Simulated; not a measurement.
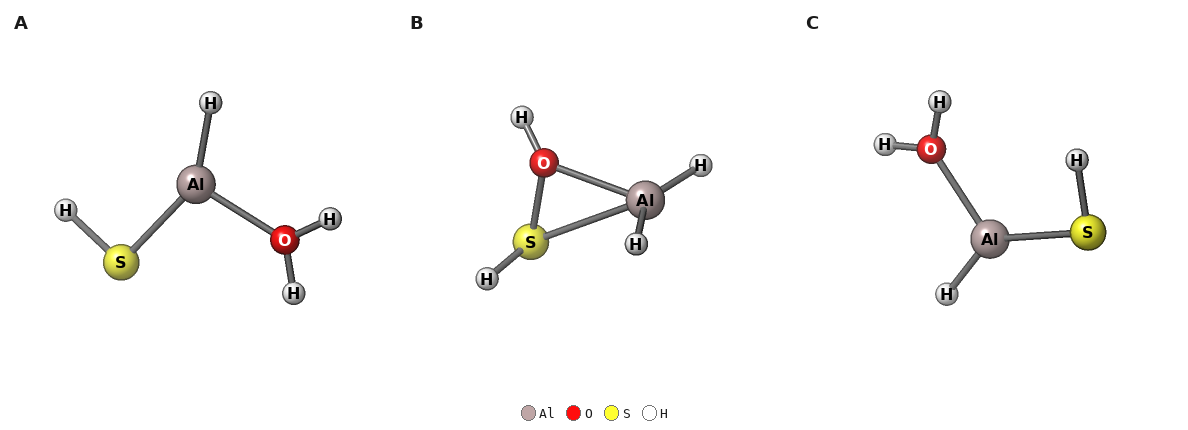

3 stationary structures of one formula. The species has charge +1 and is a spin singlet. Geometries: PBE-D4/def2-SVP. Electronic energies: PBE-D4/def2-SVP, without zero-point energy. No frequency run is at hand to confirm each as a minimum. Each is one conformer, not always the lowest.

**Which structure is the most stable?**

A is lowest; C lies 2.6 kcal/mol above it, B lies 61.9 kcal/mol above it (C1).

Cost: 3 timed runs behind this (inputs of 7 atoms) took 5.5 to 20 s of wall time each, on 2 threads of Intel Xeon Platinum 8488C. The hosts were shared, so the times are rough. The program was a development build.
